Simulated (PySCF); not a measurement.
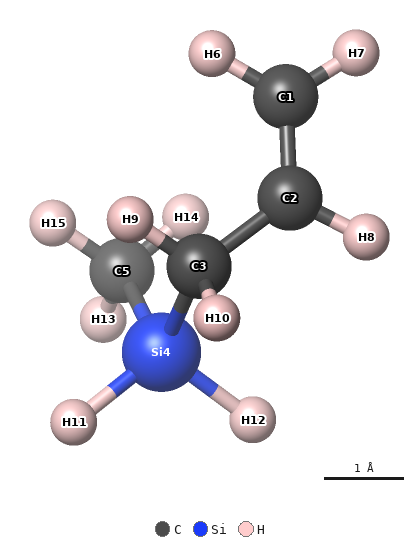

**Figure 1.** The input geometry (ball-and-stick view, seen at a tilt; atoms are numbered from 1 in the order of the input).

Core-level calculation of C$_{4}$H$_{10}$Si

The run: core-level calculation of C$_{4}$H$_{10}$Si, SMILES C=CC[SiH2]C. Method and program: delta-SCF UKS B3LYP, pcX-2 on the ionised atom, pcseg-1 elsewhere, spin-free X2C (PySCF 2.14.0).

Figures and captions count atoms from 1; the log counts them from 0 in places.

### The input
```
{"job": {"kind": "xps", "xc": "B3LYP"}, "charge": 0, "multiplicity": 1}
C      2.116825    -0.464090    -1.087138
C      1.738148    -0.139739     0.152494
C      0.769792     0.933592     0.520273
Si    -0.933641     0.219714     0.964567
C     -1.671441    -0.691109    -0.500912
H      1.754484     0.088269    -1.960513
H      2.808907    -1.289470    -1.272297
H      2.134377    -0.731436     0.988284
H      0.631921     1.648264    -0.308856
H      1.127440     1.507632     1.392121
H     -1.832258     1.340653     1.391174
H     -0.778072    -0.711758     2.127991
H     -2.639557    -1.145989    -0.242239
H     -0.990030    -1.489169    -0.834082
H     -1.831075    -0.004685    -1.347179
```

The first line tells a small driver script what to run in PySCF; the rest is the geometry in Å.

Hardware: 1 CPU thread, shared host.

Launched with:
```bash
OMP_NUM_THREADS=1 python <driver script> task.json out
```

### The program's output
```
ground state, core basis on atom 0 (C), 155 functions
  cycle   1  E = -448.48256347  |g| = 4.67e-01
  cycle   2  E = -448.45563011  |g| = 5.59e-01
  cycle   3  E = -448.54118353  |g| = 3.12e-02
  cycle   4  E = -448.54138379  |g| = 2.08e-02
  cycle   5  E = -448.54148464  |g| = 8.73e-03
  cycle   6  E = -448.54150460  |g| = 9.09e-04
  cycle   7  E = -448.54150383  |g| = 3.20e-04
  E(ground) = -448.54116345 Eh
hole in C 1s of atom 0
  cycle   1  E = -437.30923849  |g| = 1.51e+00
  cycle   2  E = -436.64996996  |g| = 1.81e+00
  cycle   3  E = -437.82777293  |g| = 3.33e-01
[... 65 cycles left out ...]
  cycle   6  E = -448.53982633  |g| = 7.81e-05
  E(ground) = -448.53962918 Eh
hole in C 1s of atom 4
  cycle   1  E = -437.31511428  |g| = 1.51e+00
  cycle   2  E = -436.86576776  |g| = 1.68e+00
  cycle   3  E = -437.84931037  |g| = 2.48e-01
  cycle   4  E = -437.87345443  |g| = 5.73e-02
  cycle   5  E = -437.87485345  |g| = 2.62e-02
  cycle   6  E = -437.87519971  |g| = 7.66e-03
  cycle   7  E = -437.87522905  |g| = 2.87e-03
  cycle   8  E = -437.87523412  |g| = 7.67e-04
  cycle   9  E = -437.87523448  |g| = 3.58e-04
  E(ion) = -437.87505805 Eh   <S^2> = 0.7596   hole on atom = 1.000   binding energy = 290.198 eV
```

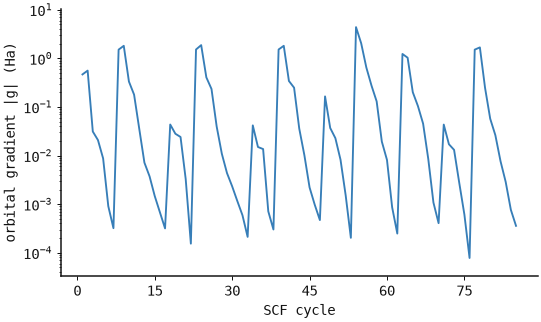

**Figure 2.** Convergence of the self-consistent field: orbital gradient |g| against the SCF cycle. All cycles printed in the log are drawn one after another.

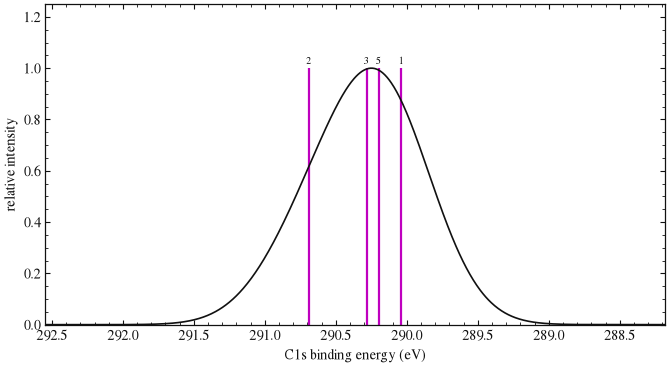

**Figure 3.** C1s binding energies by ΔSCF of the atoms computed, labelled by atom number, with a Gaussian envelope of 0.8 eV full width. They run from 290.04 eV (atom 1) to 290.69 eV (atom 2).

### Summary

| quantity | value |
| --- | --- |
| outcome | converged |
| wall time | 53 s |
| peak memory | 0.72 GiB |

Hardware: one thread of Arm Neoverse V1. The machine was shared with other jobs.
